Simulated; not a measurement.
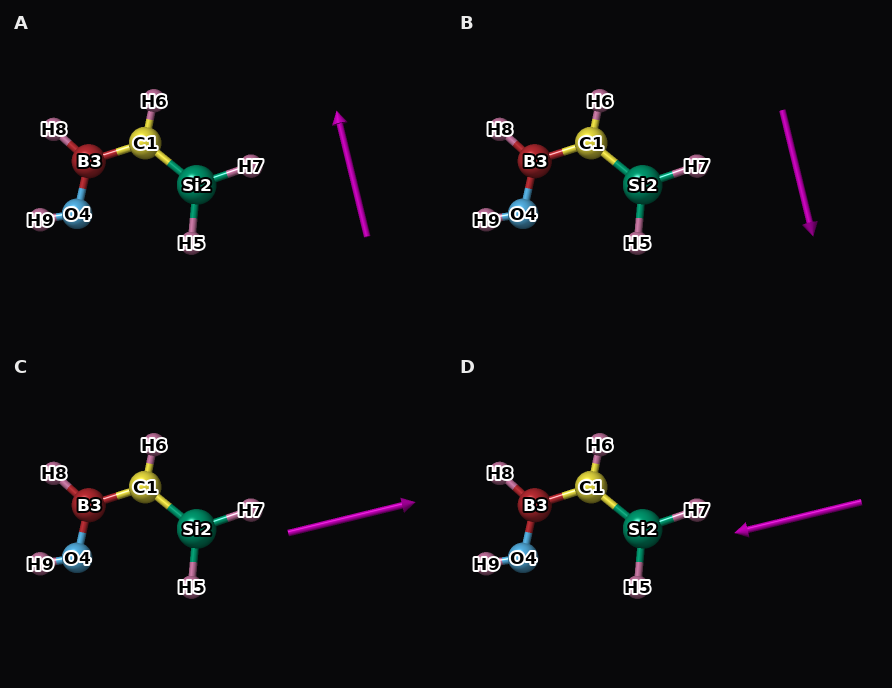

The same molecule four times, each with an arrow. Computed geometry: PBE-D4/def2-SVP optimisation. No frequency run is at hand to confirm it as a minimum. Method: RKS PBE-D4/def2-SVP.

Which arrow points along the dipole moment, from the negative to the positive end?

Answer. B. The dipole moment is 0.73 D; it points from the side of H6, H8 to the side of H5 (the outermost atoms at the two ends).

Cost: the run behind this (9 atoms in its input) needed 61 s (wall time) on 2 threads of Arm Neoverse V1. The host was shared with other jobs. The program was a development build.
